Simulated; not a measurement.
All numbers are computed, not measured: Dirac Kohn-Sham, PBE, spin-unpolarised, spherical densities, finite nucleus (the in-house radial solver). The occupation of the 4s shell is varied from Rf²⁺ ([Ar] 3d10 4s1 4p6 4d10 4f14 5s2 5p6 5d10 5f14 6s2 6p6 6d1 7s2 (6d3/2: 1)) to Rf⁺ ([Rn] 5f14 6d1 7s2 (6d3/2: 1)), with spherical fractional occupations. Wanted, and plotted below: the total energy less the straight line between the end points, and the eigenvalue of 4s (the dashed line is minus the energy to take the whole electron out).

The curve is convex (below the straight line), with the largest deviation among the points computed, −5.71 eV, at 0.5. The end points differ by 2230 eV, the energy to take the electron out. The eigenvalue, which is the slope of the energy (Janak's theorem), moves from −2253 eV at 0 to −2207 eV at 1; for a straight line it would stay constant, and a parabola would sag by an eighth of this change, scaled to a whole electron, 5.71 eV. Convexity is the delocalisation error: fractional charges are too low in energy. The shell lies under occupied ones, so the straight line is a guide here rather than an exact condition.

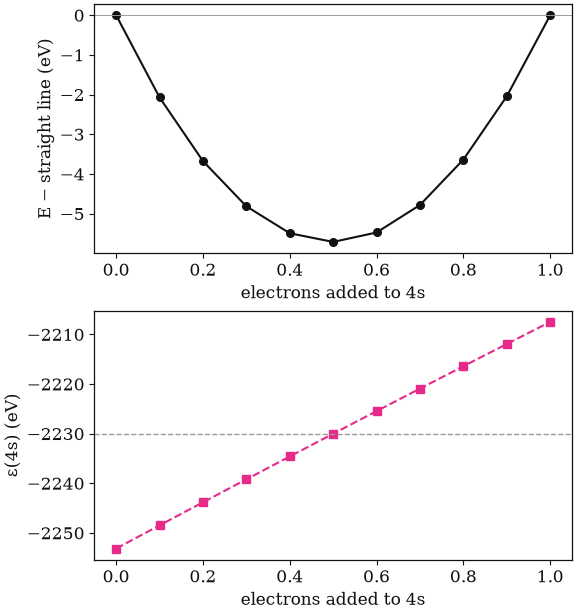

Cost: 11 timed runs behind this needed 0.2 to 0.22 s of wall time each (median 0.21 s), on one thread of Intel Xeon Platinum 8375C. The hosts were shared with other jobs.
